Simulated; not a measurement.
**KIr6: one candidate of a structure search**

The task: take a trial cell of KIr6 to zero force and stress.

Computed with an electronic-structure code (DFT PBE, scalar-relativistic, plane waves, PAW, unless a step's input says otherwise).

1 further run of the same task is left out (it didn't finish).

### 1 The structure to begin with

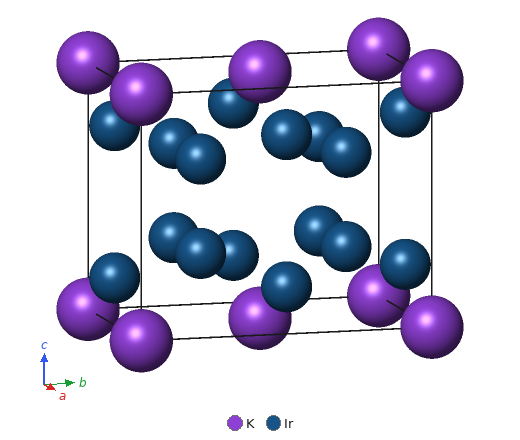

Start, viewed slightly off an axis; potassium purple, iridium blue. Atoms on the faces are drawn again on the opposite ones. The cell drawn here is the conventional one.

Structure file:

```xyz
7
Lattice="2.9790 -4.5730 0.0000 2.9790 4.5730 0.0000 0.0000 0.0000 7.5728" Properties=species:S:1:pos:R:3 pbc="T T T"
K     0.0000    0.0000    0.0000
Ir    2.9790    0.0000    1.4490
Ir    2.9790    0.0000    6.1238
Ir    1.4895    2.2865    5.2354
Ir    1.4895   -2.2865    2.3374
Ir    1.4895   -2.2865    5.2354
Ir    1.4895    2.2865    2.3374
```

A structure generator made this guess: 5-connected net of one element, guests in its cages (Cmmm, No. 65). The dimensions are guesses.

### 2 A first look at the guess

input.yaml reads:

```yaml
crystal:
  lattice:
    - [2.97903701, -4.57304966, 0.0]
    - [2.97903701, 4.57304966, 0.0]
    - [0.0, 0.0, 7.57278176]
  atoms:
    - { symbol: K, position: [0.0, 0.0, 0.0] }
    - { symbol: Ir, position: [0.5, 0.5, 0.19133929] }
    - { symbol: Ir, position: [0.5, 0.5, 0.80866071] }
    - { symbol: Ir, position: [0.0, 0.5, 0.69133914] }
    - { symbol: Ir, position: [0.5, 0.0, 0.30866086] }
    - { symbol: Ir, position: [0.5, 0.0, 0.69133914] }
    - { symbol: Ir, position: [0.0, 0.5, 0.30866086] }
basis:
  ecutwfc: 420
kpoints:
  mp_grid: { grid: [4, 4, 2] }
hamiltonian:
  xc: pbe
scf:
  occupations: { method: gaussian, width: 0.1 }
  lower_state_search: "off"
output:
  forces: true
  stress: true
  eigenvalues: true
```

Launch:

```bash
$ dft run input.yaml --threads 1 --pin off --max-ram 2560MiB --backend cpu --events-out ev --progress --plain --runs-dir out
```

Log (excerpt; [...] marks lines left out):

```text
Warning: RAYON_NUM_THREADS=1 ignored (pool sized by the plan → 1); use --threads N
[...]
Pseudopotentials: kind: paw
Pseudopotential: K, paw, valence charge 9, recommended cutoff 420 eV (normal), K.paw
Pseudopotential: Ir, paw, valence charge 17, recommended cutoff 420 eV (normal), Ir.paw
Functional definition: PBE
[...]
Crystal: 7 atoms, lattice volume = 206.332 Å³
Basis set: ecut = 420 eV, 4003 PW (Γ), exchange–correlation on 80×80×108 points (8 copies of the dense FFT grid, shifted against one another)
Bands: 67, of which v1, the nominal top of the filled ones, is band 56 counted from 1 (55 counted from 0)
Symmetry: 8 space group operations
Space group: Cmmm (ITA 65), of the structure as read, at distance tolerance 5.9e-5 Å
[...]
E sigma→0 (E₀):  -73135.824453 eV
Entropy (-TS):   -0.088692 eV (-12.670 meV/atom)
Fermi energy:    8.555904 eV
[...]
--- Forces (eV/Å), atoms counted from 1 ---
  atom   1  K     -0.00000000    -0.00000000     0.00000000
  atom   2  Ir    -0.00000000     0.00000000     0.11423935
  atom   3  Ir     0.00000000    -0.00000000    -0.11423935
  atom   4  Ir     0.00000000     0.00000000    -1.34786426
  atom   5  Ir    -0.00000000     0.00000000     1.34786426
  atom   6  Ir     0.00000000    -0.00000000    -1.34786426
  atom   7  Ir    -0.00000000    -0.00000000     1.34786426
[...]
--- Stress (GPa, compression-positive) ---
      -24.127755       0.000000       0.000000
        0.000000     -23.858291       0.000000
        0.000000       0.000000     -20.742188
  P = ⅓ Tr σ = -22.9094 GPa (-229.094 kbar)
--- Band table (eV; the first three rows and the last of 14) ---
[...]
```

Run time: 5.2 s. Hardware: 1 thread of INTEL XEON PLATINUM 8581C at 2.30GHz (Emerald Rapids), shared host; peak memory 0.54 GiB.

From the probe: pressure -22.9 GPa, largest force 1.35 eV/Å, gap on this mesh none (metal). A guess like this is first relaxed loosely on the coarse mesh.

[end of part 1 of 4]
